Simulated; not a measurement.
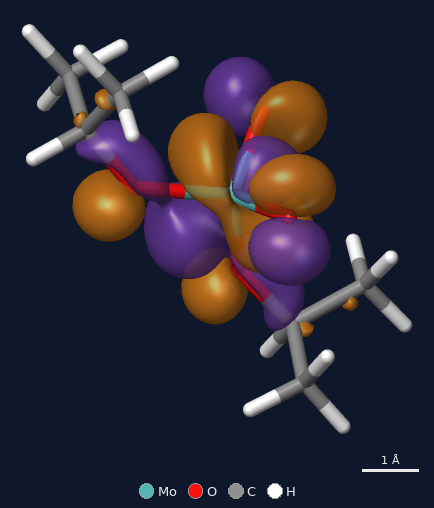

The picture shows: C6H14MoO4. The LUMO at ±0.08 Å⁻³ᐟ² (orange and purple are the two phases), seen at an oblique angle.

Geometry: PBE-D4/def2-SVP; core potentials replace the inner electrons of Mo; not at a stationary point (largest force 1.4 eV/Å).

Computed with RKS PBE0-D4/def2-TZVP.

```xyz
25

Mo    0.3936    0.0157    0.2006
O     0.7451   -0.5173    1.7840
O     1.8477    0.6207   -0.4586
O    -0.9004    1.3653    0.2357
C    -0.9149    2.8019    0.3057
C    -0.3466    3.3909   -0.9813
C    -0.1822    3.2683    1.5615
H    -1.9927    3.0683    0.3911
H     0.7187    3.1058   -1.1022
H    -0.4106    4.4975   -0.9621
H    -0.9107    3.0263   -1.8623
H    -0.6033    2.7853    2.4649
H     0.8972    3.0160    1.4978
H    -0.2713    4.3668    1.6794
O    -0.2471   -1.4110   -0.8247
C    -0.1088   -2.8428   -0.8304
C    -0.7850   -3.4352    0.4017
C     1.3650   -3.2219   -0.9546
H    -0.6499   -3.1738   -1.7455
H    -0.2812   -3.0874    1.3269
H    -0.7374   -4.5425    0.3749
H    -1.8505   -3.1351    0.4470
H     1.8224   -2.7382   -1.8397
H     1.9255   -2.9041   -0.0503
H     1.4776   -4.3196   -1.0597
```

**Where does this orbital lie, and at what energy?**

Its weight (Hirshfeld) is mainly on Mo1 (about 60 %), O2 (about 10 %), O3 (about 10 %), O4 (about 10 %) and O15 (about 10 %). Its energy is −2.00 eV.

The PBE0-D4/def2-TZVP single point behind this (25 atoms in its input) took 27 s (wall time) on 4 threads of Arm Neoverse V2. Launch command: `dft run in.yaml --threads 4 --pin off --events-out ev --progress --plain --max-ram 6963MiB`. The host was shared with other jobs. The program was a development build.
